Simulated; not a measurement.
## Molecular dynamics of CH$_{6}$O$_{3}$Si (part 1 of 3)

System: CH$_{6}$O$_{3}$Si.
Method: RKS PBE/STO-3G.

It belongs to a series of runs on one base structure; here: dynamics from the start.

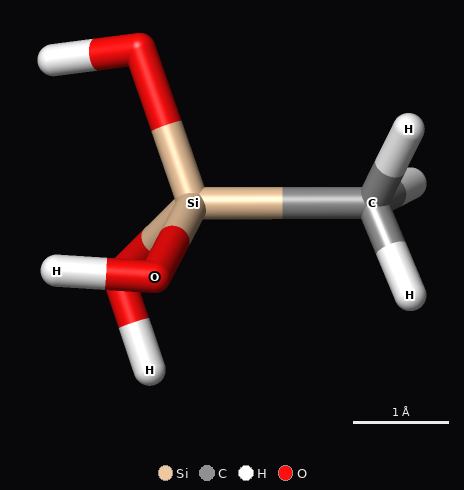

*The input geometry (stick view, seen at a tilt).*

Bond lengths as drawn: C–H 1.10 Å, C–Si 1.88 Å, H–O 1.03 Å and O–Si 1.72 to 1.73 Å.

Input file
```yaml
crystal:
  periodic: [false, false, false]
  atoms:
    - { symbol: Si, position_ang: [-0.041467, -0.133359, 0.182658] }
    - { symbol: C, position_ang: [0.025812, 0.036349, 2.05617] }
    - { symbol: H, position_ang: [-0.981379, 0.167923, 2.484998] }
    - { symbol: H, position_ang: [0.482967, -0.84966, 2.526722] }
    - { symbol: H, position_ang: [0.627993, 0.914433, 2.343053] }
    - { symbol: O, position_ang: [1.542804, 0.085581, -0.456997] }
    - { symbol: H, position_ang: [1.513329, -0.487767, -1.317158] }
    - { symbol: O, position_ang: [-1.170718, 1.082971, -0.293968] }
    - { symbol: H, position_ang: [-1.149267, 1.0369, -1.327447] }
    - { symbol: O, position_ang: [-0.495427, -1.67889, -0.452462] }
    - { symbol: H, position_ang: [-1.447448, -1.822981, -0.077269] }
basis:
  gaussian: { orbitals: STO-3G }
hamiltonian:
  xc: pbe
md:
  timestep: 0.5
  n_steps: 250
  ensemble: nvt_langevin
  temperature: 100.0
  initial_velocities: maxwell_boltzmann
  seed: 156324
  friction: 0.01
```

Run on 1 thread of Arm Neoverse V1, 24 GiB of memory available, shared host.

Launched with:
```bash
dft run input.yaml --threads 1 --pin off --max-ram 2048MiB --backend cpu --events-out ev --progress --plain --runs-dir out
```

Output
```
Engine: dft, aarch64-unknown-linux-gnu
Functional definition: PBE
  parameter kappa = 0.804
  parameter beta = 0.06672455060314922
  exchange = pbe_x(kappa = kappa, mu = beta*pi^2/3)
  correlation = pbe_c(beta = beta)
505 factors; integrals over basis functions are off by at most 9.7e-6 eV
mean field evaluation 1: about -14948.3754 eV, gradient 3.5e1 eV
mean field evaluation 2: about -14944.0544 eV, gradient 5.1e1 eV
mean field evaluation 4: about -14952.5197 eV, gradient 2.2e0 eV
mean field evaluation 8: about -14952.4546 eV, gradient 3.5e-2 eV
mean field -14952.45457087 eV, -549.4925703418 hartree, gradient 3.1e-5 eV, S^2 0.000000; 0 other end points of the search recorded, 0 dependent functions left out
the calculation of the forces begins
reference -14952.45459501 eV, -549.4925712289 hartree; 25, 25 occupied and 10, 10 virtual orbitals, 505 factors
md step     0: t =     0.00 fs  T =    90.9 K  F+E_penalty+E_count = -14952.45457087 eV  E_kin = 0.129260 eV  (23 SCF iters)
these checks for a lower state are left out or cut short: starts, cluster_reference, orbital_swaps, neighbouring_geometries, increment
505 factors; integrals over basis functions are off by at most 9.7e-6 eV
mean field evaluation 16: about -14952.5314 eV, gradient 3.6e-1 eV
mean field -14952.45230670 eV, -549.4924871350 hartree, gradient 2.6e-5 eV, S^2 0.000000; 0 other end points of the search recorded, 0 dependent functions left out
the calculation of the forces begins
reference -14952.45233083 eV, -549.4924880218 hartree; 25, 25 occupied and 10, 10 virtual orbitals, 505 factors
md step     1: t =     0.50 fs  T =    86.0 K  F+E_penalty+E_count = -14952.45230670 eV  E_kin = 0.122288 eV  (21 SCF iters)
[... from here on the SCF iterations and repeated set-up lines of each step are left out, up to the last step ...]
md step     2: t =     1.00 fs  T =    80.2 K  F+E_penalty+E_count = -14952.44644046 eV  E_kin = 0.114057 eV  (21 SCF iters)
md step     3: t =     1.50 fs  T =    76.8 K  F+E_penalty+E_count = -14952.43874788 eV  E_kin = 0.109223 eV  (22 SCF iters)
md step     4: t =     2.00 fs  T =    75.8 K  F+E_penalty+E_count = -14952.43160602 eV  E_kin = 0.107720 eV  (21 SCF iters)
md step     5: t =     2.50 fs  T =    73.6 K  F+E_penalty+E_count = -14952.42696767 eV  E_kin = 0.104689 eV  (21 SCF iters)
md step     6: t =     3.00 fs  T =    73.2 K  F+E_penalty+E_count = -14952.42508520 eV  E_kin = 0.104085 eV  (22 SCF iters)
md step     7: t =     3.50 fs  T =    74.0 K  F+E_penalty+E_count = -14952.42473319 eV  E_kin = 0.105201 eV  (21 SCF iters)
md step     8: t =     4.00 fs  T =    78.0 K  F+E_penalty+E_count = -14952.42418274 eV  E_kin = 0.110885 eV  (21 SCF iters)
md step     9: t =     4.50 fs  T =    78.7 K  F+E_penalty+E_count = -14952.42176486 eV  E_kin = 0.111916 eV  (21 SCF iters)
md step    10: t =     5.00 fs  T =    72.3 K  F+E_penalty+E_count = -14952.41694628 eV  E_kin = 0.102856 eV  (21 SCF iters)
md step    11: t =     5.50 fs  T =    68.7 K  F+E_penalty+E_count = -14952.41065356 eV  E_kin = 0.097672 eV  (21 SCF iters)
md step    12: t =     6.00 fs  T =    65.3 K  F+E_penalty+E_count = -14952.40382134 eV  E_kin = 0.092780 eV  (22 SCF iters)
md step    13: t =     6.50 fs  T =    65.7 K  F+E_penalty+E_count = -14952.39776483 eV  E_kin = 0.093353 eV  (21 SCF iters)
md step    14: t =     7.00 fs  T =    68.6 K  F+E_penalty+E_count = -14952.39407968 eV  E_kin = 0.097508 eV  (21 SCF iters)
md step    15: t =     7.50 fs  T =    71.7 K  F+E_penalty+E_count = -14952.39419449 eV  E_kin = 0.101982 eV  (20 SCF iters)
md step    16: t =     8.00 fs  T =    72.0 K  F+E_penalty+E_count = -14952.39743034 eV  E_kin = 0.102383 eV  (21 SCF iters)
md step    17: t =     8.50 fs  T =    73.4 K  F+E_penalty+E_count = -14952.40173501 eV  E_kin = 0.104352 eV  (21 SCF iters)
md step    18: t =     9.00 fs  T =    77.3 K  F+E_penalty+E_count = -14952.40547892 eV  E_kin = 0.109855 eV  (21 SCF iters)
md step    19: t =     9.50 fs  T =    80.5 K  F+E_penalty+E_count = -14952.40762613 eV  E_kin = 0.114506 eV  (22 SCF iters)
md step    20: t =    10.00 fs  T =    75.9 K  F+E_penalty+E_count = -14952.40780774 eV  E_kin = 0.107948 eV  (22 SCF iters)
md step    21: t =    10.50 fs  T =    77.6 K  F+E_penalty+E_count = -14952.40678449 eV  E_kin = 0.110329 eV  (24 SCF iters)
md step    22: t =    11.00 fs  T =    74.8 K  F+E_penalty+E_count = -14952.40551724 eV  E_kin = 0.106301 eV  (22 SCF iters)
md step    23: t =    11.50 fs  T =    75.2 K  F+E_penalty+E_count = -14952.40439208 eV  E_kin = 0.106991 eV  (21 SCF iters)
md step    24: t =    12.00 fs  T =    68.9 K  F+E_penalty+E_count = -14952.40451767 eV  E_kin = 0.098018 eV  (20 SCF iters)
md step    25: t =    12.50 fs  T =    76.7 K  F+E_penalty+E_count = -14952.40645985 eV  E_kin = 0.108999 eV  (21 SCF iters)
md step    26: t =    13.00 fs  T =    82.8 K  F+E_penalty+E_count = -14952.40956346 eV  E_kin = 0.117714 eV  (21 SCF iters)
md step    27: t =    13.50 fs  T =    87.2 K  F+E_penalty+E_count = -14952.41270306 eV  E_kin = 0.123974 eV  (21 SCF iters)
md step    28: t =    14.00 fs  T =    88.0 K  F+E_penalty+E_count = -14952.41487222 eV  E_kin = 0.125057 eV  (21 SCF iters)
md step    29: t =    14.50 fs  T =    92.5 K  F+E_penalty+E_count = -14952.41522769 eV  E_kin = 0.131525 eV  (27 SCF iters)
md step    30: t =    15.00 fs  T =    93.3 K  F+E_penalty+E_count = -14952.41317654 eV  E_kin = 0.132679 eV  (28 SCF iters)
md step    31: t =    15.50 fs  T =    87.9 K  F+E_penalty+E_count = -14952.40923974 eV  E_kin = 0.124961 eV  (27 SCF iters)
md step    32: t =    16.00 fs  T =    85.0 K  F+E_penalty+E_count = -14952.40487625 eV  E_kin = 0.120852 eV  (21 SCF iters)
md step    33: t =    16.50 fs  T =    84.3 K  F+E_penalty+E_count = -14952.40132566 eV  E_kin = 0.119793 eV  (21 SCF iters)
md step    34: t =    17.00 fs  T =    83.2 K  F+E_penalty+E_count = -14952.40022387 eV  E_kin = 0.118281 eV  (21 SCF iters)
md step    35: t =    17.50 fs  T =    88.9 K  F+E_penalty+E_count = -14952.40133998 eV  E_kin = 0.126385 eV  (22 SCF iters)
md step    36: t =    18.00 fs  T =    87.2 K  F+E_penalty+E_count = -14952.40264650 eV  E_kin = 0.124020 eV  (22 SCF iters)
md step    37: t =    18.50 fs  T =    89.7 K  F+E_penalty+E_count = -14952.40243405 eV  E_kin = 0.127566 eV  (20 SCF iters)
md step    38: t =    19.00 fs  T =    86.0 K  F+E_penalty+E_count = -14952.40009019 eV  E_kin = 0.122307 eV  (21 SCF iters)
md step    39: t =    19.50 fs  T =    84.1 K  F+E_penalty+E_count = -14952.39592138 eV  E_kin = 0.119600 eV  (21 SCF iters)
md step    40: t =    20.00 fs  T =    81.4 K  F+E_penalty+E_count = -14952.39036993 eV  E_kin = 0.115720 eV  (21 SCF iters)
md step    41: t =    20.50 fs  T =    82.4 K  F+E_penalty+E_count = -14952.38495335 eV  E_kin = 0.117183 eV  (22 SCF iters)
md step    42: t =    21.00 fs  T =    80.7 K  F+E_penalty+E_count = -14952.38215348 eV  E_kin = 0.114731 eV  (22 SCF iters)
md step    43: t =    21.50 fs  T =    84.1 K  F+E_penalty+E_count = -14952.38272216 eV  E_kin = 0.119540 eV  (25 SCF iters)
md step    44: t =    22.00 fs  T =    88.3 K  F+E_penalty+E_count = -14952.38606736 eV  E_kin = 0.125568 eV  (21 SCF iters)
md step    45: t =    22.50 fs  T =    92.5 K  F+E_penalty+E_count = -14952.38981382 eV  E_kin = 0.131530 eV  (21 SCF iters)
md step    46: t =    23.00 fs  T =    90.0 K  F+E_penalty+E_count = -14952.39201603 eV  E_kin = 0.127915 eV  (21 SCF iters)
md step    47: t =    23.50 fs  T =    87.9 K  F+E_penalty+E_count = -14952.39266974 eV  E_kin = 0.124976 eV  (22 SCF iters)
md step    48: t =    24.00 fs  T =    90.0 K  F+E_penalty+E_count = -14952.39165628 eV  E_kin = 0.128003 eV  (21 SCF iters)
md step    49: t =    24.50 fs  T =    89.7 K  F+E_penalty+E_count = -14952.38982802 eV  E_kin = 0.127546 eV  (22 SCF iters)
md step    50: t =    25.00 fs  T =    89.9 K  F+E_penalty+E_count = -14952.38825718 eV  E_kin = 0.127774 eV  (22 SCF iters)
md step    51: t =    25.50 fs  T =    86.1 K  F+E_penalty+E_count = -14952.38702766 eV  E_kin = 0.122358 eV  (20 SCF iters)
md step    52: t =    26.00 fs  T =    87.5 K  F+E_penalty+E_count = -14952.38729273 eV  E_kin = 0.124424 eV  (21 SCF iters)
md step    53: t =    26.50 fs  T =    87.9 K  F+E_penalty+E_count = -14952.38948086 eV  E_kin = 0.124993 eV  (21 SCF iters)
md step    54: t =    27.00 fs  T =    92.2 K  F+E_penalty+E_count = -14952.39237381 eV  E_kin = 0.131110 eV  (21 SCF iters)
md step    55: t =    27.50 fs  T =    95.3 K  F+E_penalty+E_count = -14952.39433030 eV  E_kin = 0.135451 eV  (21 SCF iters)
md step    56: t =    28.00 fs  T =    92.3 K  F+E_penalty+E_count = -14952.39388319 eV  E_kin = 0.131191 eV  (20 SCF iters)
md step    57: t =    28.50 fs  T =    85.6 K  F+E_penalty+E_count = -14952.39025717 eV  E_kin = 0.121640 eV  (20 SCF iters)
md step    58: t =    29.00 fs  T =    87.3 K  F+E_penalty+E_count = -14952.38495844 eV  E_kin = 0.124098 eV  (20 SCF iters)
md step    59: t =    29.50 fs  T =    85.1 K  F+E_penalty+E_count = -14952.37989857 eV  E_kin = 0.120993 eV  (21 SCF iters)
md step    60: t =    30.00 fs  T =    84.1 K  F+E_penalty+E_count = -14952.37654123 eV  E_kin = 0.119521 eV  (21 SCF iters)
md step    61: t =    30.50 fs  T =    81.4 K  F+E_penalty+E_count = -14952.37514845 eV  E_kin = 0.115711 eV  (21 SCF iters)
md step    62: t =    31.00 fs  T =    89.3 K  F+E_penalty+E_count = -14952.37603930 eV  E_kin = 0.127004 eV  (21 SCF iters)
md step    63: t =    31.50 fs  T =    89.8 K  F+E_penalty+E_count = -14952.37901299 eV  E_kin = 0.127625 eV  (21 SCF iters)
md step    64: t =    32.00 fs  T =    87.7 K  F+E_penalty+E_count = -14952.38219377 eV  E_kin = 0.124704 eV  (21 SCF iters)
md step    65: t =    32.50 fs  T =    81.6 K  F+E_penalty+E_count = -14952.38448161 eV  E_kin = 0.115966 eV  (22 SCF iters)
md step    66: t =    33.00 fs  T =    76.6 K  F+E_penalty+E_count = -14952.38468878 eV  E_kin = 0.108960 eV  (21 SCF iters)
md step    67: t =    33.50 fs  T =    79.2 K  F+E_penalty+E_count = -14952.38282797 eV  E_kin = 0.112605 eV  (23 SCF iters)
md step    68: t =    34.00 fs  T =    71.2 K  F+E_penalty+E_count = -14952.37928583 eV  E_kin = 0.101180 eV  (21 SCF iters)
md step    69: t =    34.50 fs  T =    69.5 K  F+E_penalty+E_count = -14952.37494767 eV  E_kin = 0.098859 eV  (22 SCF iters)
md step    70: t =    35.00 fs  T =    69.5 K  F+E_penalty+E_count = -14952.37184118 eV  E_kin = 0.098827 eV  (22 SCF iters)
md step    71: t =    35.50 fs  T =    67.6 K  F+E_penalty+E_count = -14952.37113472 eV  E_kin = 0.096092 eV  (22 SCF iters)
md step    72: t =    36.00 fs  T =    69.1 K  F+E_penalty+E_count = -14952.37252605 eV  E_kin = 0.098266 eV  (21 SCF iters)
md step    73: t =    36.50 fs  T =    71.7 K  F+E_penalty+E_count = -14952.37491246 eV  E_kin = 0.101976 eV  (21 SCF iters)
md step    74: t =    37.00 fs  T =    74.9 K  F+E_penalty+E_count = -14952.37743849 eV  E_kin = 0.106467 eV  (21 SCF iters)
md step    75: t =    37.50 fs  T =    77.4 K  F+E_penalty+E_count = -14952.37862233 eV  E_kin = 0.110066 eV  (21 SCF iters)
md step    76: t =    38.00 fs  T =    76.3 K  F+E_penalty+E_count = -14952.37800731 eV  E_kin = 0.108478 eV  (21 SCF iters)
md step    77: t =    38.50 fs  T =    73.6 K  F+E_penalty+E_count = -14952.37639494 eV  E_kin = 0.104597 eV  (22 SCF iters)
md step    78: t =    39.00 fs  T =    71.8 K  F+E_penalty+E_count = -14952.37417470 eV  E_kin = 0.102038 eV  (21 SCF iters)
md step    79: t =    39.50 fs  T =    68.7 K  F+E_penalty+E_count = -14952.37255915 eV  E_kin = 0.097690 eV  (21 SCF iters)
md step    80: t =    40.00 fs  T =    67.3 K  F+E_penalty+E_count = -14952.37354926 eV  E_kin = 0.095680 eV  (21 SCF iters)
md step    81: t =    40.50 fs  T =    70.8 K  F+E_penalty+E_count = -14952.37795820 eV  E_kin = 0.100710 eV  (20 SCF iters)
md step    82: t =    41.00 fs  T =    73.9 K  F+E_penalty+E_count = -14952.38518782 eV  E_kin = 0.105136 eV  (20 SCF iters)
md step    83: t =    41.50 fs  T =    82.0 K  F+E_penalty+E_count = -14952.39316154 eV  E_kin = 0.116526 eV  (22 SCF iters)
md step    84: t =    42.00 fs  T =    81.6 K  F+E_penalty+E_count = -14952.39926265 eV  E_kin = 0.116066 eV  (22 SCF iters)
md step    85: t =    42.50 fs  T =    85.6 K  F+E_penalty+E_count = -14952.40245399 eV  E_kin = 0.121751 eV  (22 SCF iters)
md step    86: t =    43.00 fs  T =    83.2 K  F+E_penalty+E_count = -14952.40268464 eV  E_kin = 0.118264 eV  (21 SCF iters)
md step    87: t =    43.50 fs  T =    83.9 K  F+E_penalty+E_count = -14952.40110427 eV  E_kin = 0.119310 eV  (21 SCF iters)
md step    88: t =    44.00 fs  T =    82.1 K  F+E_penalty+E_count = -14952.39943449 eV  E_kin = 0.116688 eV  (22 SCF iters)
md step    89: t =    44.50 fs  T =    85.7 K  F+E_penalty+E_count = -14952.39868277 eV  E_kin = 0.121784 eV  (23 SCF iters)
md step    90: t =    45.00 fs  T =    89.2 K  F+E_penalty+E_count = -14952.39945537 eV  E_kin = 0.126829 eV  (21 SCF iters)
md step    91: t =    45.50 fs  T =    92.5 K  F+E_penalty+E_count = -14952.40147077 eV  E_kin = 0.131464 eV  (21 SCF iters)
md step    92: t =    46.00 fs  T =    93.4 K  F+E_penalty+E_count = -14952.40402961 eV  E_kin = 0.132766 eV  (22 SCF iters)
md step    93: t =    46.50 fs  T =    92.8 K  F+E_penalty+E_count = -14952.40577633 eV  E_kin = 0.131996 eV  (21 SCF iters)
md step    94: t =    47.00 fs  T =    94.7 K  F+E_penalty+E_count = -14952.40533712 eV  E_kin = 0.134639 eV  (22 SCF iters)
md step    95: t =    47.50 fs  T =    93.0 K  F+E_penalty+E_count = -14952.40272241 eV  E_kin = 0.132245 eV  (22 SCF iters)
md step    96: t =    48.00 fs  T =    84.5 K  F+E_penalty+E_count = -14952.39821683 eV  E_kin = 0.120202 eV  (21 SCF iters)
md step    97: t =    48.50 fs  T =    82.5 K  F+E_penalty+E_count = -14952.39211291 eV  E_kin = 0.117355 eV  (21 SCF iters)
md step    98: t =    49.00 fs  T =    73.7 K  F+E_penalty+E_count = -14952.38525119 eV  E_kin = 0.104856 eV  (21 SCF iters)
md step    99: t =    49.50 fs  T =    66.1 K  F+E_penalty+E_count = -14952.37938688 eV  E_kin = 0.093962 eV  (21 SCF iters)
md step   100: t =    50.00 fs  T =    61.0 K  F+E_penalty+E_count = -14952.37555823 eV  E_kin = 0.086713 eV  (21 SCF iters)
md step   101: t =    50.50 fs  T =    56.7 K  F+E_penalty+E_count = -14952.37435877 eV  E_kin = 0.080684 eV  (21 SCF iters)
md step   102: t =    51.00 fs  T =    62.1 K  F+E_penalty+E_count = -14952.37565434 eV  E_kin = 0.088300 eV  (21 SCF iters)
md step   103: t =    51.50 fs  T =    66.3 K  F+E_penalty+E_count = -14952.37835461 eV  E_kin = 0.094316 eV  (21 SCF iters)
md step   104: t =    52.00 fs  T =    67.3 K  F+E_penalty+E_count = -14952.38098279 eV  E_kin = 0.095702 eV  (21 SCF iters)
md step   105: t =    52.50 fs  T =    66.8 K  F+E_penalty+E_count = -14952.38251857 eV  E_kin = 0.095045 eV  (21 SCF iters)
md step   106: t =    53.00 fs  T =    63.5 K  F+E_penalty+E_count = -14952.38319172 eV  E_kin = 0.090217 eV  (21 SCF iters)
md step   107: t =    53.50 fs  T =    64.1 K  F+E_penalty+E_count = -14952.38336006 eV  E_kin = 0.091171 eV  (22 SCF iters)
md step   108: t =    54.00 fs  T =    67.1 K  F+E_penalty+E_count = -14952.38279093 eV  E_kin = 0.095436 eV  (22 SCF iters)
md step   109: t =    54.50 fs  T =    62.3 K  F+E_penalty+E_count = -14952.38197605 eV  E_kin = 0.088537 eV  (21 SCF iters)
md step   110: t =    55.00 fs  T =    64.5 K  F+E_penalty+E_count = -14952.38251230 eV  E_kin = 0.091658 eV  (21 SCF iters)
md step   111: t =    55.50 fs  T =    61.1 K  F+E_penalty+E_count = -14952.38544725 eV  E_kin = 0.086944 eV  (24 SCF iters)
md step   112: t =    56.00 fs  T =    64.9 K  F+E_penalty+E_count = -14952.39009627 eV  E_kin = 0.092266 eV  (22 SCF iters)
md step   113: t =    56.50 fs  T =    71.2 K  F+E_penalty+E_count = -14952.39577900 eV  E_kin = 0.101274 eV  (21 SCF iters)
md step   114: t =    57.00 fs  T =    76.8 K  F+E_penalty+E_count = -14952.40198795 eV  E_kin = 0.109256 eV  (21 SCF iters)
md step   115: t =    57.50 fs  T =    77.9 K  F+E_penalty+E_count = -14952.40657532 eV  E_kin = 0.110726 eV  (21 SCF iters)
md step   116: t =    58.00 fs  T =    78.3 K  F+E_penalty+E_count = -14952.40728177 eV  E_kin = 0.111268 eV  (21 SCF iters)
md step   117: t =    58.50 fs  T =    77.5 K  F+E_penalty+E_count = -14952.40358686 eV  E_kin = 0.110162 eV  (21 SCF iters)
md step   118: t =    59.00 fs  T =    74.8 K  F+E_penalty+E_count = -14952.39688511 eV  E_kin = 0.106394 eV  (21 SCF iters)
md step   119: t =    59.50 fs  T =    75.6 K  F+E_penalty+E_count = -14952.38998655 eV  E_kin = 0.107515 eV  (21 SCF iters)
md step   120: t =    60.00 fs  T =    75.4 K  F+E_penalty+E_count = -14952.38594586 eV  E_kin = 0.107140 eV  (21 SCF iters)
md step   121: t =    60.50 fs  T =    72.3 K  F+E_penalty+E_count = -14952.38580241 eV  E_kin = 0.102731 eV  (20 SCF iters)
md step   122: t =    61.00 fs  T =    74.7 K  F+E_penalty+E_count = -14952.38858412 eV  E_kin = 0.106206 eV  (21 SCF iters)
md step   123: t =    61.50 fs  T =    77.8 K  F+E_penalty+E_count = -14952.39211678 eV  E_kin = 0.110659 eV  (21 SCF iters)
md step   124: t =    62.00 fs  T =    81.8 K  F+E_penalty+E_count = -14952.39543872 eV  E_kin = 0.116301 eV  (21 SCF iters)
md step   125: t =    62.50 fs  T =    81.5 K  F+E_penalty+E_count = -14952.39714552 eV  E_kin = 0.115861 eV  (22 SCF iters)
md step   126: t =    63.00 fs  T =    75.9 K  F+E_penalty+E_count = -14952.39758883 eV  E_kin = 0.107900 eV  (21 SCF iters)
md step   127: t =    63.50 fs  T =    77.4 K  F+E_penalty+E_count = -14952.39799547 eV  E_kin = 0.110081 eV  (21 SCF iters)
md step   128: t =    64.00 fs  T =    79.8 K  F+E_penalty+E_count = -14952.39867185 eV  E_kin = 0.113475 eV  (21 SCF iters)
md step   129: t =    64.50 fs  T =    76.3 K  F+E_penalty+E_count = -14952.39903086 eV  E_kin = 0.108550 eV  (21 SCF iters)
md step   130: t =    65.00 fs  T =    78.4 K  F+E_penalty+E_count = -14952.39967241 eV  E_kin = 0.111441 eV  (21 SCF iters)
md step   131: t =    65.50 fs  T =    82.3 K  F+E_penalty+E_count = -14952.40153416 eV  E_kin = 0.117065 eV  (21 SCF iters)
md step   132: t =    66.00 fs  T =    84.1 K  F+E_penalty+E_count = -14952.40375825 eV  E_kin = 0.119555 eV  (21 SCF iters)
```
